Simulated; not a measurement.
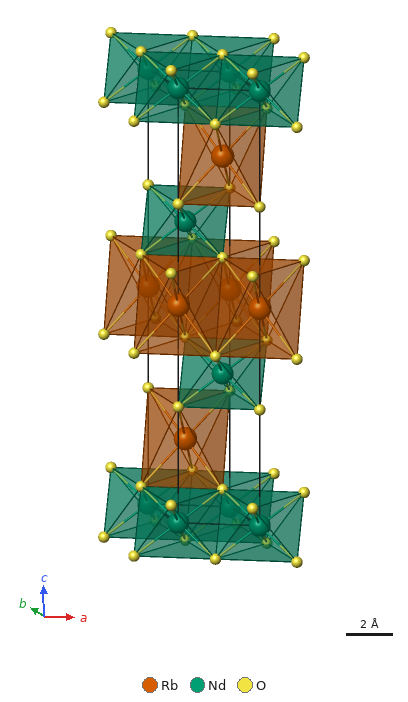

Fig. 1: The input geometry (polyhedral view of the cell 3 times as large as that of the calculation, set on its symmetry axes, seen slightly off an axis; polyhedra are completed across the faces of the cell). An atom can appear more than once, as a periodic image.

## Single-point calculation, with input and output: RbNdO2 (part 1 of 3)

System: RbNdO2 (R-3m, 4 atoms in the cell).
Method: DFT r2SCAN+U, scalar-relativistic, plane waves, PAW, Ueff = 2.5 eV on Nd atom 2 f.

The structure was built on a prototype by a generator; it need not be a known phase. The run did not end well. It belongs to a series of runs on one base structure; here: random orbitals: pairs, low filling.

## Input
```yaml
crystal:
  lattice:
    - [1.81190343, 1.04610294, 6.57790088]
    - [-1.81190343, 1.04610294, 6.57790088]
    - [0.0, -2.09220587, 6.57790088]
  atoms:
    - { symbol: Rb, position: [0.5, 0.5, 0.5] }
    - { symbol: Nd, position: [0.0, 0.0, 0.0], spin: 1.0 }
    - { symbol: O, position: [0.2667, 0.2667, 0.2667] }
    - { symbol: O, position: [0.7333, 0.7333, 0.7333] }
basis:
  ecutwfc: 500
  ecutrho_ratio: 4
kpoints:
  mp_grid: { grid: [6, 6, 6] }
hamiltonian:
  xc: r2scan
  hubbard:
    sites:
      - { site: 1, l: f, u_eff: 2.5, starting_ns: [{ spin: up, occupation_matrix: s1up }, { spin: down, occupation_matrix: s1down }] }
    occupation_matrices:
      s1up:
        matrix:
          - [0.02, 0.0, 0.0, 0.0, 0.0, 0.0, 0.0]
          - [0.0, 0.02, 0.0, 0.0, 0.0, 0.0, 0.0]
          - [0.0, 0.0, 0.02, 0.0, 0.0, 0.0, 0.0]
          - [0.0, 0.0, 0.0, 0.97, 0.0, 0.0, 0.0]
          - [0.0, 0.0, 0.0, 0.0, 0.02, 0.0, 0.0]
          - [0.0, 0.0, 0.0, 0.0, 0.0, 0.02, 0.0]
          - [0.0, 0.0, 0.0, 0.0, 0.0, 0.0, 0.97]
      s1down:
        matrix:
          - [0.495, 0.0, 0.0, 0.0, 0.0, -0.475, 0.0]
          - [0.0, 0.02, 0.0, 0.0, 0.0, 0.0, 0.0]
          - [0.0, 0.0, 0.02, 0.0, 0.0, 0.0, 0.0]
          - [0.0, 0.0, 0.0, 0.02, 0.0, 0.0, 0.0]
          - [0.0, 0.0, 0.0, 0.0, 0.02, 0.0, 0.0]
          - [-0.475, 0.0, 0.0, 0.0, 0.0, 0.495, 0.0]
          - [0.0, 0.0, 0.0, 0.0, 0.0, 0.0, 0.02]
    ns_hold: until_converged
scf:
  occupations: { method: gaussian, width: 0.05 }
  lower_state_search: "off"
  max_iter: 150
output:
  forces: true
  stress: true
  eigenvalues: true
  populations: true
  hubbard: { sites: [{ site: 1, l: f }] }
magnetization:
  spin_polarized: true
```

Launched with:
```bash
dft run input.yaml --threads 4 --pin off --max-ram 6144MiB --backend cpu --events-out ev --progress --plain --runs-dir out
```

## Output
```
Warning: crystal.symmetry: narrowed to the stabiliser of the occupation matrices — unitary ops 12 → 2; lowered by the specified shell (site 1, l: f); largest admitted image defect 4.4e-16, smallest excluded 7.1e-1 — at a splitting's scale: the group the occupation matrices' own texture admits
basis.fft_grid_basis auto: the FFT boxes are laid along the combinations [[1, 0, -1], [0, 1, -1], [0, 0, 1]] of the cell's own vectors, 3.624, 3.624 and 6.903 Å long. The dense box has 27×27×54 points. Along the cell's own vectors, as sized, it would have 54×54×54, 4.00 times as many. Of the 12 symmetry operations that the crystal satisfies within crystal.symmetry.tolerance (time reversal apart; of a slab, those that keep its plane) the dense box along the cell's own vectors carries 12, and the one as laid loses 8 of those. basis.fft_grid_basis: typed keeps the cell's own vectors: state it where this run's energies or levels are differenced outside the engine with another run's, or held beside a run that keeps those vectors.
Rb: projections on atomic orbitals take those of the free atom [Ar 3d10] 4s2 4p6 5s1, of charge +0.00 (hamiltonian.pseudopotentials.projection_atoms); the dataset's partial waves leave at most 2.5e-6 of an orbital's norm unspanned inside its sphere
Nd: projections on atomic orbitals take those of the free atom [Kr 4d10] 4f4 5s2 5p6 5d0 6s2, of charge +0.00 (hamiltonian.pseudopotentials.projection_atoms); the dataset's partial waves leave at most 1.1e-3 of an orbital's norm unspanned inside its sphere
O: projections on atomic orbitals take those of the free atom [He] 2s2 2p4, of charge +0.00 (hamiltonian.pseudopotentials.projection_atoms); the dataset's partial waves leave at most 1.9e-8 of an orbital's norm unspanned inside its sphere
band count auto-derived: 26, from the close of a first SCF at 22 (N_el = 35.0; filled up to band 18; 22 by the electrons, moments and atoms)
Engine: dft, aarch64-unknown-linux-gnu
Pseudopotentials: kind: paw
Pseudopotential: Rb, paw, valence charge 9, recommended cutoff 500 eV (meta_gga), Rb.paw
Pseudopotential: Nd, paw, valence charge 14, recommended cutoff 500 eV (meta_gga), Nd.paw
Pseudopotential: O, paw, valence charge 6, recommended cutoff 500 eV (meta_gga), O.paw
Functional definition: r2SCAN
  parameter k0 = 0.174
  parameter k1 = 0.065
  parameter a1 = 4.9479
  exchange = r2scan_x(k0 = k0, k1 = k1, a1 = a1)
  correlation = r2scan_c
Crystal: 4 atoms, lattice volume = 74.808 Å³
Basis set: ecut = 500 eV, 1937 PW (Γ), FFT grids on a1−a3, a2−a3, a3, exchange–correlation on 108×108×216 points (64 copies of the dense FFT grid, shifted against one another)
Bands: 22, of which v1, the nominal top of the filled ones, is band 18 counted from 1 (17 counted from 0)
Symmetry: 2 space group operations
k-points: 112 of 216
Non-local potential: Rb, projectors of the file, l = 0: 3, l = 1: 2, l = 2: 2
Non-local potential: Nd, projectors of the file, l = 0: 3, l = 1: 2, l = 2: 2, l = 3: 3
Non-local potential: O, projectors of the file, l = 0: 2, l = 1: 2, l = 2: 1
PAW form: soft (Blöchl's): semilocal exchange-correlation on the pseudo side does not see the compensation charge
PAW frozen core: Rb, regenerated for the run's functional (the file was generated under x = pbe(κ = 0.804, μ = 0.2195149727645171), c = pbe(β = 0.06672455060314922))
PAW frozen core: Nd, regenerated for the run's functional (the file was generated under x = pbe(κ = 0.804, μ = 0.2195149727645171), c = pbe(β = 0.06672455060314922))
PAW frozen core: O, regenerated for the run's functional (the file was generated under x = pbe(κ = 0.804, μ = 0.2195149727645171), c = pbe(β = 0.06672455060314922))
PAW one-centre angular grid: Rb, 302 points (default); XC on 160 Gauss nodes
PAW one-centre angular grid: Nd, 2702 points (default); XC on 224 Gauss nodes
PAW one-centre angular grid: O, 302 points (default); XC on 160 Gauss nodes
Initial density: superposition of atomic densities (chi_scale 0.1, normalization cell, long waves kept (reshape's long-wave potential 0.10 eV rms))
Starting moments: Σ|m| = 1 μB on 1 of 4 sites
Initial wavefunctions: pseudopotential atomic-orbital guess
Functional: x = r2scan, c = r2scan; τ floored in thin density (d = 2e-4 eV/Å³)
```

Timing: the run behind this (4 atoms in its input) was stopped at its time limit after 3.5 min of wall time on 4 threads of Arm Neoverse V2, with a peak memory of 1.4 GiB. The host was shared with other jobs. The program was a development build.
